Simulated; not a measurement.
# Single-point calculation, with input and output: Ga₄N₄O (part 1 of 3)

The run: single-point calculation of Ga₄N₄O (slab, 9 atoms in the cell). Method and program: DFT, PBE, dispersion d3bj, plane waves, PAW, PAW set soft_1, spin-polarised.

Some settings of this run were made unusual or wrong on purpose.

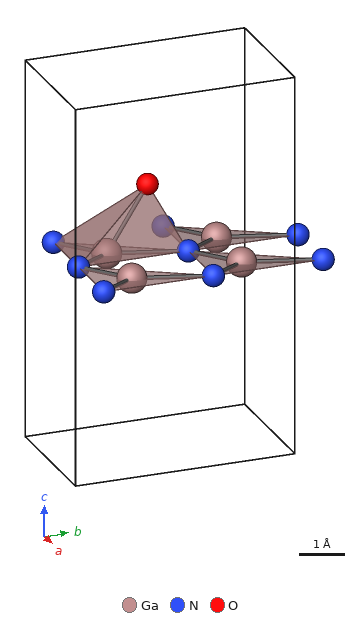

Fig. 1: The input geometry (polyhedral view of the cell of the calculation, with the vacuum cut short, seen slightly off an axis; polyhedra are completed across the faces of the cell).

## Input
```yaml
crystal:
  lattice:
    - [6.4131457183, 0.0, 0.0]
    - [-3.2065728592, 5.5539471103, 0.0]
    - [0.0, 0.0, 15.5]
  atoms:
    - { symbol: Ga, position: [0.1666666667, 0.3333333333, 0.2580645161] }
    - { symbol: Ga, position: [0.1666666667, 0.8333333333, 0.2580645161] }
    - { symbol: Ga, position: [0.6666666666, 0.3333333333, 0.2580645161] }
    - { symbol: Ga, position: [0.6666666666, 0.8333333333, 0.2580645161] }
    - { symbol: "N", position: [0.3333333334, 0.1666666667, 0.2580645161] }
    - { symbol: "N", position: [0.3333333334, 0.6666666667, 0.2580645161] }
    - { symbol: "N", position: [0.8333333334, 0.1666666667, 0.2580645161] }
    - { symbol: "N", position: [0.8333333334, 0.6666666667, 0.2580645161] }
    - { symbol: O, position: [0.25, 0.5, 0.3578169255], spin: 2.0 }
basis:
  ecutwfc: "80 eV"
kpoints:
  mp_grid: { grid: [6, 6, 1] }
hamiltonian:
  xc: pbe
  pseudopotentials: { kind: paw, paw: { folder: soft_1 } }
  dispersion: d3bj
scf:
  occupations: { method: gaussian, width: 0.05 }
  max_iter: 75
output:
  forces: true
  eigenvalues: true
magnetization:
  spin_polarized: true
efield:
  axis: 3
  dipole_correction: true
  ramp_width: 0.04
```

Machine: 2 threads of Arm Neoverse V2, 24 GiB of memory available, shared host.

Launch command:
```bash
dft run input.yaml --threads 2 --pin off --max-ram 6144MiB --backend cpu --events-out ev --progress --plain --runs-dir out
```

## Log
```
Warning: basis.ecutwfc = 80 eV is below the records' recommended 420 eV, and the density's cutoff is lower with it unless basis.ecutrho_ratio is high enough to keep the records' density cutoff: compare with a run at a higher cutoff
Engine: dft, aarch64-unknown-linux-gnu
Pseudopotentials: kind: paw
Pseudopotential: Ga, paw, valence charge 13, recommended cutoff 420 eV (normal), [file]
Pseudopotential: N, paw, valence charge 5, recommended cutoff 420 eV (normal), [file]
Pseudopotential: O, paw, valence charge 6, recommended cutoff 420 eV (normal), [file]
Functional definition: PBE
  parameter kappa = 0.804
  parameter beta = 0.06672455060314922
  exchange = pbe_x(kappa = kappa, mu = beta*pi^2/3)
  correlation = pbe_c(beta = beta)
Crystal: 9 atoms, lattice volume = 552.083 Å³
Basis set: ecut = 80 eV, 899 PW (Γ), exchange–correlation on 40×40×96 points (8 copies of the dense FFT grid, shifted against one another)
Bands: 49, of which v1, the nominal top of the filled ones, is band 39 counted from 1 (38 counted from 0)
Symmetry: 2 space group operations
k-points: 13 of 36 (time reversal used)
Non-local potential: Ga, projectors of the file, l = 0: 2, l = 1: 2, l = 2: 3, l = 3: 1
Non-local potential: N, projectors of the file, l = 0: 2, l = 1: 2, l = 2: 1
Non-local potential: O, projectors of the file, l = 0: 2, l = 1: 2, l = 2: 1
PAW form: soft (Blöchl's): semilocal exchange-correlation on the pseudo side does not see the compensation charge
PAW one-centre angular grid: Ga, 590 points (default); XC on 64 Gauss nodes
PAW one-centre angular grid: N, 110 points (default); XC on 64 Gauss nodes
PAW one-centre angular grid: O, 110 points (default); XC on 64 Gauss nodes
Initial density: superposition of atomic densities (neutral atoms: chi_scale 0, normalization atom)
Starting moments: Σ|m| = 2 μB on 1 of 9 sites
Initial wavefunctions: pseudopotential atomic-orbital guess
Functional: x = pbe(κ = 0.804, μ = 0.2195149727645171), c = pbe(β = 0.06672455060314922)
```

Timing: the run behind this (9 atoms in its input) took 8.4 s on 2 threads of Arm Neoverse V2. The machine was shared, and the program was a development build.
